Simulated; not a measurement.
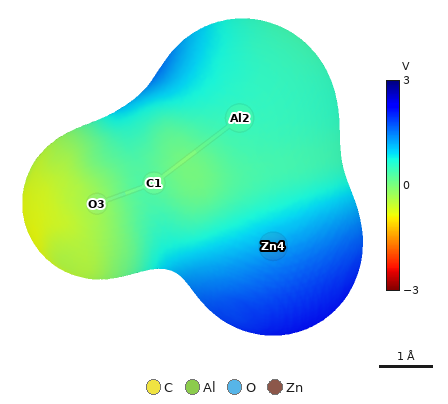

*CAlOZn (doublet). The electrostatic potential painted on the density surface at 0.004 e/bohr³, seen across its widest extent; red is negative and blue positive.*

Geometry: PBE0-D3(BJ)/def2-SVP.

Method: isolated molecule in a Gaussian basis; Kohn-Sham density functional theory, functional PBE0.

### Describe the electrostatic potential map.

The most negative region (about −0.8 V, or −18 kcal/mol for a unit charge) lies over O3, the most positive (about +2.2 V, or +51 kcal/mol for a unit charge) over Zn4.

Timing: the run behind this (4 atoms in its input) needed 24 s of wall time on one thread of Arm Neoverse V1. The host was shared, so the time is rough. The program was a development build.
